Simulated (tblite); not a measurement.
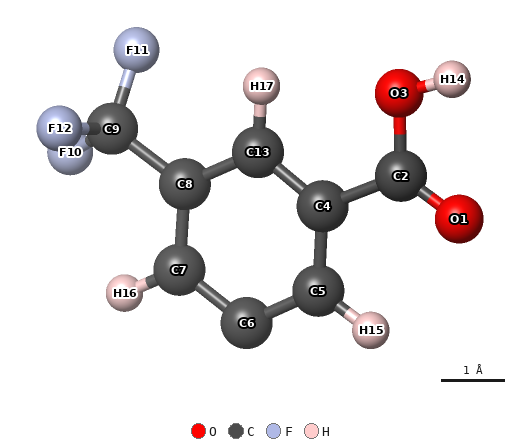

**Figure 1.** The structure as given in the input (ball-and-stick view, seen at a tilt; atoms are numbered from 1 in the order of the input). Bond lengths as drawn: C–C 1.39 to 1.49 Å, C–F 1.32 to 1.34 Å, C–H 1.08 to 1.09 Å, C–O 1.19 to 1.34 Å and H–O 0.98 Å.

# C₈H₄F₃O₂ (charge −1): geometry relaxation (part 1 of 4)

System: C₈H₄F₃O₂, charge −1.
Method: GFN2-xTB geometry optimisation, gas phase (tblite 0.8.0).

**What the program printed**
```
step      E/eV     max force
  0   -1133.40552    3.588
  1   -1133.59797    2.724
  2   -1133.69565    0.724
  3   -1133.73336    0.632
  4   -1133.76180    0.439
  5   -1133.76633    0.110
  6   -1133.76717    0.054
  7   -1133.76767    0.078
  8   -1133.76817    0.074
  9   -1133.76850    0.047
 10   -1133.76873    0.032
 11   -1133.76891    0.032
 12   -1133.76908    0.032
 13   -1133.76922    0.029
 14   -1133.76934    0.029
 15   -1133.76948    0.036
 16   -1133.76967    0.046
 17   -1133.77001    0.064
 18   -1133.77063    0.078
 19   -1133.77165    0.126
 20   -1133.77343    0.150
 21   -1133.77711    0.175
 22   -1133.78187    0.177
 23   -1133.78815    0.199
 24   -1133.79449    0.179
 25   -1133.79861    0.165
 26   -1133.80222    0.155
 27   -1133.80500    0.134
 28   -1133.80932    0.120
 29   -1133.81234    0.130
 30   -1133.81686    0.147
 31   -1133.82024    0.145
 32   -1133.82332    0.130
 33   -1133.82564    0.091
 34   -1133.82761    0.118
 35   -1133.82925    0.122
 36   -1133.83081    0.106
 37   -1133.83233    0.086
 38   -1133.83365    0.078
 39   -1133.83456    0.066
 40   -1133.83522    0.073
 41   -1133.83584    0.061
 42   -1133.83654    0.057
 43   -1133.83698    0.048
 44   -1133.83734    0.047
 45   -1133.83778    0.062
 46   -1133.83833    0.064
 47   -1133.83883    0.048
 48   -1133.83915    0.041
 49   -1133.83936    0.034
 50   -1133.83959    0.039
 51   -1133.83984    0.044
 52   -1133.84007    0.042
 53   -1133.84027    0.029
 54   -1133.84045    0.026
 55   -1133.84061    0.030
 56   -1133.84070    0.022
 57   -1133.84074    0.021
 58   -1133.84078    0.021
 59   -1133.84082    0.019
 60   -1133.84087    0.017
 61   -1133.84089    0.013
 62   -1133.84091    0.011
 63   -1133.84092    0.012
 64   -1133.84093    0.012
 65   -1133.84095    0.012
 66   -1133.84097    0.011
 67   -1133.84099    0.010
 68   -1133.84101    0.010
```

**Trajectory as extended XYZ (Å, eV, eV/Å), 48 of the 69 frames kept, from step=0 to step=68**
```
17
Properties=species:S:1:pos:R:3:forces:R:3 step=0 energy=-1133.40552
O    -3.5000   -0.4083    0.4069   -2.2620  -0.7090  -0.0840
C    -2.5233    0.2470    0.5787    3.5360  -0.0800  -0.6040
O    -2.4950    1.3915    1.2741   -1.0060   0.6940   0.5110
C    -1.1640   -0.1483    0.1071   -1.0740   0.1550   0.3820
C    -1.0436   -1.3669   -0.5684    0.5140   0.7960   0.1910
C     0.1944   -1.7807   -1.0464    0.6370  -1.6370  -1.0170
C     1.3348   -0.9933   -0.8047   -1.2020   0.8100   0.7950
C     1.2233    0.2078   -0.0811   -1.0060  -0.4970   0.1180
C     2.4314    1.0602    0.1283   -2.0560  -0.8710  -0.1000
F     3.5297    0.3385    0.2641    1.1730  -0.1140   0.1520
F     2.2980    1.8205    1.2178    0.5140   0.7300   0.6720
F     2.6089    1.8940   -0.9056    0.5790   0.6640  -0.4430
C    -0.0437    0.6243    0.3915    1.1500   0.0630  -0.4570
H    -3.4192    1.5740    1.5282    0.2210   0.1630   0.1420
H    -1.9464   -1.9408   -0.7565    0.1480  -0.0290   0.0880
H     2.3092   -1.3214   -1.1252    0.1670  -0.0150  -0.2340
H    -0.1283    1.5609    0.9343   -0.0330  -0.1250  -0.1110
17
Properties=species:S:1:pos:R:3:forces:R:3 step=1 energy=-1133.59797
O    -3.5324   -0.4185    0.4057    1.9390   1.5990   0.3870
C    -2.4728    0.2459    0.5701   -2.3530  -1.3630  -0.1680
O    -2.5093    1.4014    1.2814    0.2660   0.1120  -0.0350
C    -1.1794   -0.1461    0.1125    0.8510   0.1670   0.0100
C    -1.0363   -1.3555   -0.5657    0.4060  -0.1420  -0.2830
C     0.2035   -1.8040   -1.0609    0.0920  -0.6850  -0.3940
C     1.3177   -0.9817   -0.7933   -0.2450  -0.6600  -0.2100
C     1.2089    0.2007   -0.0795   -0.4320   0.0290   0.2770
C     2.4020    1.0478    0.1268   -0.2470  -0.1000   0.1000
F     3.5465    0.3368    0.2662    0.0410   0.3220   0.0130
F     2.3054    1.8309    1.2274    0.3490   0.1600   0.0060
F     2.6172    1.9035   -0.9120    0.2370   0.0420   0.1420
C    -0.0273    0.6252    0.3850   -0.3840   0.1840  -0.0620
H    -3.4160    1.5763    1.5302   -0.5110   0.0420   0.1720
H    -1.9443   -1.9412   -0.7552    0.3690   0.1540   0.1500
H     2.3116   -1.3216   -1.1285   -0.4310   0.2860   0.0400
H    -0.1288    1.5591    0.9327    0.0530  -0.1480  -0.1480
17
Properties=species:S:1:pos:R:3:forces:R:3 step=3 energy=-1133.73336
O    -3.5155   -0.3940    0.4117   -0.4060  -0.0270  -0.0320
C    -2.4903    0.2292    0.5693    0.5030   0.3250   0.2010
O    -2.5099    1.4033    1.2805   -0.2030  -0.0330  -0.0400
C    -1.1657   -0.1447    0.1137   -0.0850  -0.2000  -0.0140
C    -1.0220   -1.3545   -0.5725    0.2740  -0.0510  -0.1880
C     0.2079   -1.8321   -1.0769   -0.0210  -0.4750  -0.2430
C     1.3061   -0.9956   -0.7949   -0.2070  -0.1350   0.0540
C     1.1969    0.1963   -0.0745   -0.1470  -0.1640  -0.0420
C     2.3915    1.0438    0.1299    0.0660   0.0340   0.0590
F     3.5491    0.3467    0.2669   -0.1050   0.2090   0.0080
F     2.3173    1.8373    1.2288    0.1850   0.0560  -0.0430
F     2.6253    1.9055   -0.9078    0.0660  -0.0570   0.1680
C    -0.0366    0.6324    0.3831    0.0350   0.0590  -0.0850
H    -3.4271    1.5788    1.5356   -0.0060   0.0050   0.0490
H    -1.9326   -1.9365   -0.7505    0.2610   0.1290   0.0990
H     2.2994   -1.3130   -1.1280   -0.1960   0.1720   0.0070
H    -0.1275    1.5559    0.9288   -0.0130   0.1530   0.0400
17
Properties=species:S:1:pos:R:3:forces:R:3 step=4 energy=-1133.76180
O    -3.5177   -0.3830    0.4137   -0.3500  -0.1410  -0.0680
C    -2.4861    0.2298    0.5742    0.3610   0.2280   0.1020
O    -2.5152    1.4032    1.2789   -0.0880   0.0960   0.0410
C    -1.1610   -0.1492    0.1138   -0.1590  -0.1710   0.0080
C    -1.0082   -1.3554   -0.5806    0.0280  -0.0800  -0.1020
C     0.2093   -1.8575   -1.0907    0.0350  -0.0870  -0.0390
C     1.2954   -1.0059   -0.7945   -0.1510  -0.0110   0.0760
C     1.1876    0.1901   -0.0731    0.1080  -0.0740  -0.1300
C     2.3885    1.0430    0.1330    0.0100   0.0000  -0.0140
F     3.5475    0.3569    0.2674   -0.0090   0.0070   0.0330
F     2.3277    1.8417    1.2282    0.0430   0.0290   0.0090
F     2.6307    1.9050   -0.9014   -0.0350  -0.0260   0.0630
C    -0.0406    0.6374    0.3801    0.0770  -0.0290  -0.0480
H    -3.4327    1.5800    1.5395    0.0660  -0.0510  -0.0130
H    -1.9204   -1.9309   -0.7457    0.1050   0.0410   0.0350
H     2.2885   -1.3044   -1.1275   -0.0090   0.0770  -0.0210
H    -0.1273    1.5582    0.9279   -0.0320   0.1920   0.0670
17
Properties=species:S:1:pos:R:3:forces:R:3 step=6 energy=-1133.76717
O    -3.5217   -0.3800    0.4132    0.0030   0.0510  -0.0030
C    -2.4832    0.2322    0.5774   -0.0240  -0.0030   0.0120
O    -2.5169    1.4065    1.2797    0.0260   0.0440   0.0070
C    -1.1619   -0.1544    0.1144    0.0160  -0.0220   0.0380
C    -1.0042   -1.3581   -0.5854   -0.0240  -0.0140  -0.0110
C     0.2104   -1.8657   -1.0949    0.0210  -0.0020   0.0070
C     1.2903   -1.0098   -0.7931    0.0090  -0.0060   0.0120
C     1.1874    0.1880   -0.0759    0.0160   0.0240  -0.0440
C     2.3882    1.0426    0.1333    0.0150  -0.0080  -0.0020
F     3.5474    0.3590    0.2688    0.0180  -0.0390   0.0320
F     2.3313    1.8434    1.2284   -0.0060  -0.0040   0.0060
F     2.6308    1.9044   -0.8984   -0.0370   0.0070   0.0010
C    -0.0401    0.6379    0.3783   -0.0150   0.0000   0.0120
H    -3.4335    1.5785    1.5402   -0.0010  -0.0400  -0.0050
H    -1.9151   -1.9293   -0.7438   -0.0160  -0.0470  -0.0120
H     2.2852   -1.2997   -1.1280    0.0140   0.0350  -0.0210
H    -0.1281    1.5635    0.9288   -0.0150   0.0250  -0.0280
17
Properties=species:S:1:pos:R:3:forces:R:3 step=7 energy=-1133.76767
O    -3.5224   -0.3789    0.4130    0.0290   0.0720   0.0080
C    -2.4832    0.2327    0.5781   -0.0280  -0.0140   0.0070
O    -2.5164    1.4081    1.2800    0.0270   0.0060  -0.0120
C    -1.1620   -0.1557    0.1154    0.0340   0.0000   0.0360
C    -1.0046   -1.3588   -0.5862   -0.0100  -0.0010   0.0060
C     0.2108   -1.8663   -1.0949    0.0070  -0.0010   0.0100
C     1.2902   -1.0102   -0.7926    0.0220  -0.0060  -0.0050
C     1.1879    0.1884   -0.0774   -0.0180   0.0300  -0.0110
C     2.3887    1.0424    0.1332    0.0110  -0.0070   0.0060
F     3.5479    0.3580    0.2698    0.0050  -0.0220   0.0220
F     2.3313    1.8435    1.2286   -0.0040  -0.0140  -0.0010
F     2.6297    1.9044   -0.8981   -0.0180   0.0080  -0.0030
C    -0.0399    0.6377    0.3783   -0.0260   0.0100   0.0170
H    -3.4334    1.5773    1.5401   -0.0130  -0.0270   0.0020
H    -1.9150   -1.9303   -0.7439   -0.0200  -0.0480  -0.0170
H     2.2853   -1.2985   -1.1286    0.0130   0.0260  -0.0180
H    -0.1286    1.5650    0.9284   -0.0100  -0.0150  -0.0460
17
Properties=species:S:1:pos:R:3:forces:R:3 step=9 energy=-1133.76850
O    -3.5234   -0.3736    0.4128    0.0070   0.0440   0.0080
C    -2.4826    0.2337    0.5799    0.0210   0.0020   0.0030
O    -2.5150    1.4109    1.2799    0.0050  -0.0230  -0.0140
C    -1.1613   -0.1585    0.1188    0.0120   0.0010   0.0080
C    -1.0053   -1.3602   -0.5871    0.0030  -0.0030   0.0300
C     0.2117   -1.8674   -1.0944   -0.0050   0.0100   0.0140
C     1.2909   -1.0105   -0.7918    0.0040   0.0130  -0.0180
C     1.1874    0.1904   -0.0804   -0.0170  -0.0030   0.0220
C     2.3898    1.0418    0.1334   -0.0170   0.0010   0.0040
F     3.5485    0.3556    0.2725   -0.0270   0.0130  -0.0030
F     2.3314    1.8427    1.2289    0.0010  -0.0190   0.0000
F     2.6272    1.9049   -0.8975    0.0250   0.0000   0.0010
C    -0.0401    0.6377    0.3788   -0.0190  -0.0040   0.0000
H    -3.4334    1.5737    1.5399   -0.0010  -0.0020   0.0050
H    -1.9156   -1.9344   -0.7451    0.0100  -0.0120  -0.0130
H     2.2863   -1.2948   -1.1307    0.0060   0.0100  -0.0080
H    -0.1302    1.5670    0.9253   -0.0070  -0.0260  -0.0380
17
Properties=species:S:1:pos:R:3:forces:R:3 step=10 energy=-1133.76873
O    -3.5237   -0.3708    0.4129   -0.0090   0.0160   0.0000
C    -2.4818    0.2341    0.5805    0.0200   0.0100   0.0010
O    -2.5144    1.4113    1.2796    0.0020  -0.0080   0.0020
C    -1.1609   -0.1594    0.1201   -0.0100  -0.0090  -0.0050
C    -1.0055   -1.3608   -0.5867    0.0080  -0.0120   0.0280
C     0.2119   -1.8675   -1.0939   -0.0030   0.0100   0.0110
C     1.2911   -1.0102   -0.7919   -0.0040   0.0170  -0.0150
C     1.1868    0.1910   -0.0809   -0.0020  -0.0160   0.0190
C     2.3897    1.0415    0.1335   -0.0220   0.0050  -0.0020
F     3.5481    0.3551    0.2733   -0.0280   0.0130  -0.0100
F     2.3314    1.8420    1.2290   -0.0020  -0.0120   0.0070
F     2.6271    1.9051   -0.8974    0.0310  -0.0040   0.0040
C    -0.0405    0.6375    0.3789   -0.0020  -0.0130  -0.0090
H    -3.4333    1.5725    1.5399    0.0100   0.0020   0.0010
H    -1.9155   -1.9360   -0.7457    0.0210   0.0020  -0.0060
H     2.2868   -1.2934   -1.1316    0.0000   0.0080  -0.0050
H    -0.1309    1.5671    0.9234   -0.0090  -0.0080  -0.0210
17
Properties=species:S:1:pos:R:3:forces:R:3 step=12 energy=-1133.76908
O    -3.5243   -0.3661    0.4130   -0.0180  -0.0170  -0.0110
C    -2.4804    0.2350    0.5813   -0.0110   0.0120  -0.0080
O    -2.5132    1.4119    1.2796    0.0110   0.0160   0.0250
C    -1.1608   -0.1611    0.1216   -0.0230  -0.0080  -0.0130
C    -1.0053   -1.3624   -0.5845    0.0120  -0.0210   0.0140
C     0.2122   -1.8673   -1.0927    0.0070  -0.0020  -0.0050
C     1.2913   -1.0091   -0.7930   -0.0040   0.0050  -0.0040
C     1.1861    0.1909   -0.0805    0.0110  -0.0110   0.0040
C     2.3884    1.0415    0.1335   -0.0060   0.0070  -0.0020
F     3.5461    0.3549    0.2739   -0.0080  -0.0060  -0.0100
F     2.3312    1.8405    1.2297   -0.0130   0.0050   0.0140
F     2.6285    1.9051   -0.8969    0.0170  -0.0020   0.0060
C    -0.0413    0.6365    0.3786    0.0110  -0.0120  -0.0080
H    -3.4327    1.5709    1.5400    0.0180   0.0070  -0.0010
H    -1.9142   -1.9382   -0.7469    0.0150   0.0030   0.0080
H     2.2873   -1.2908   -1.1331   -0.0080   0.0060  -0.0080
H    -0.1325    1.5670    0.9196   -0.0110   0.0160   0.0000
17
Properties=species:S:1:pos:R:3:forces:R:3 step=13 energy=-1133.76922
O    -3.5249   -0.3644    0.4128   -0.0120  -0.0160  -0.0100
C    -2.4802    0.2357    0.5814   -0.0220   0.0080  -0.0130
O    -2.5124    1.4123    1.2802    0.0130   0.0100   0.0240
C    -1.1612   -0.1620    0.1219   -0.0130   0.0020  -0.0120
C    -1.0049   -1.3636   -0.5830    0.0100  -0.0170   0.0070
C     0.2125   -1.8672   -1.0923    0.0100  -0.0070  -0.0110
C     1.2913   -1.0085   -0.7937    0.0010  -0.0040   0.0010
C     1.1860    0.1905   -0.0801    0.0060  -0.0010   0.0000
C     2.3876    1.0418    0.1336    0.0060   0.0040   0.0030
F     3.5449    0.3548    0.2738    0.0040  -0.0160  -0.0050
F     2.3308    1.8399    1.2303   -0.0160   0.0100   0.0100
F     2.6297    1.9050   -0.8965    0.0050   0.0030   0.0060
C    -0.0416    0.6358    0.3783    0.0030  -0.0030  -0.0020
H    -3.4320    1.5705    1.5401    0.0150   0.0120   0.0020
H    -1.9132   -1.9391   -0.7472    0.0050  -0.0060   0.0140
H     2.2873   -1.2896   -1.1340   -0.0060   0.0050  -0.0130
H    -0.1334    1.5671    0.9178   -0.0100   0.0160   0.0010
17
Properties=species:S:1:pos:R:3:forces:R:3 step=14 energy=-1133.76934
O    -3.5256   -0.3631    0.4125   -0.0030  -0.0050  -0.0080
C    -2.4804    0.2364    0.5812   -0.0230   0.0000  -0.0170
O    -2.5114    1.4128    1.2810    0.0100  -0.0050   0.0150
C    -1.1617   -0.1626    0.1219   -0.0020   0.0080  -0.0120
C    -1.0043   -1.3650   -0.5816    0.0060  -0.0080   0.0010
C     0.2129   -1.8672   -1.0922    0.0090  -0.0090  -0.0110
C     1.2913   -1.0081   -0.7943    0.0040  -0.0070   0.0050
C     1.1859    0.1902   -0.0797    0.0010   0.0060  -0.0030
C     2.3870    1.0420    0.1337    0.0130  -0.0010   0.0080
F     3.5439    0.3544    0.2736    0.0120  -0.0190   0.0020
F     2.3301    1.8396    1.2311   -0.0150   0.0100   0.0030
F     2.6309    1.9051   -0.8961   -0.0050   0.0070   0.0070
C    -0.0419    0.6351    0.3780   -0.0060   0.0090   0.0050
H    -3.4311    1.5704    1.5402    0.0100   0.0180   0.0080
H    -1.9123   -1.9400   -0.7472   -0.0040  -0.0160   0.0200
H     2.2872   -1.2884   -1.1350   -0.0020   0.0040  -0.0190
H    -0.1344    1.5675    0.9162   -0.0070   0.0090  -0.0030
17
Properties=species:S:1:pos:R:3:forces:R:3 step=16 energy=-1133.76967
O    -3.5278   -0.3600    0.4111    0.0080   0.0200  -0.0070
C    -2.4816    0.2382    0.5796    0.0050  -0.0150  -0.0150
O    -2.5084    1.4131    1.2840   -0.0030  -0.0430  -0.0100
C    -1.1630   -0.1636    0.1210    0.0180   0.0150  -0.0160
C    -1.0025   -1.3688   -0.5780   -0.0090   0.0110  -0.0090
C     0.2144   -1.8679   -1.0925   -0.0050   0.0020   0.0040
C     1.2916   -1.0074   -0.7955    0.0060  -0.0030   0.0030
C     1.1857    0.1898   -0.0787   -0.0110   0.0080   0.0010
C     2.3865    1.0425    0.1345    0.0100  -0.0160   0.0120
F     3.5422    0.3523    0.2734    0.0140  -0.0040   0.0200
F     2.3276    1.8392    1.2328    0.0030  -0.0030  -0.0150
F     2.6335    1.9056   -0.8944   -0.0180   0.0060   0.0130
C    -0.0429    0.6342    0.3775   -0.0160   0.0220   0.0010
H    -3.4283    1.5715    1.5412    0.0010   0.0260   0.0200
H    -1.9101   -1.9435   -0.7456   -0.0090  -0.0310   0.0330
H     2.2869   -1.2852   -1.1390    0.0060   0.0050  -0.0260
H    -0.1375    1.5690    0.9119   -0.0010  -0.0040  -0.0110
```

The GFN2-xTB geometry optimisation behind this (17 atoms in its input) needed 1.1 s on one thread of Arm Neoverse N1. The host was shared with other jobs, which can slow a run.
